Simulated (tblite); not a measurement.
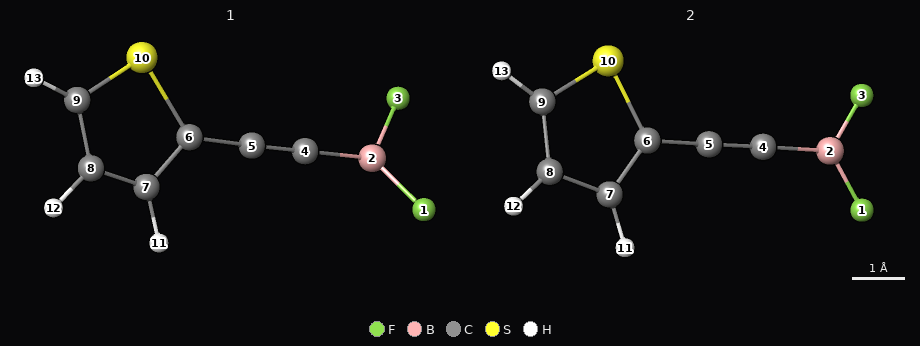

Two geometries of C6H3BF2S, drawn at one scale. One is the start of a relaxation, the other its converged end. A ball-and-stick model, seen at a tilt.

Method: tblite 0.8.0, GFN2-xTB geometry optimisation, gas phase. 

### Which one is relaxed?

Structure 2 is the relaxed one. The largest move after the best rigid fit is that of F1, 0.65 Å. Largest moves by element: F 0.65 Å, H 0.36 Å, S 0.29 Å, B 0.22 Å, C 0.20 Å. Among the contacts that change: C6–S10 1.895 → 1.743 Å, B2–F3 1.457 → 1.320 Å, C7–C8 1.326 → 1.404 Å, C8–H12 1.134 → 1.075 Å. Among the angles between lasting bonds that change: C7–C6–S10 98.9° → 111.2°, C5–C6–S10 132.2° → 121.0°, S10–C9–H13 127.8° → 119.2°. The energy falls by 39.4 kcal/mol in 77 geometry steps.

The GFN2-xTB geometry optimisation behind this (13 atoms in its input) took 0.42 s on one thread of Intel Xeon 6975P-C, with a peak memory of 0.18 GiB. The host was shared with other jobs, which can slow a run.
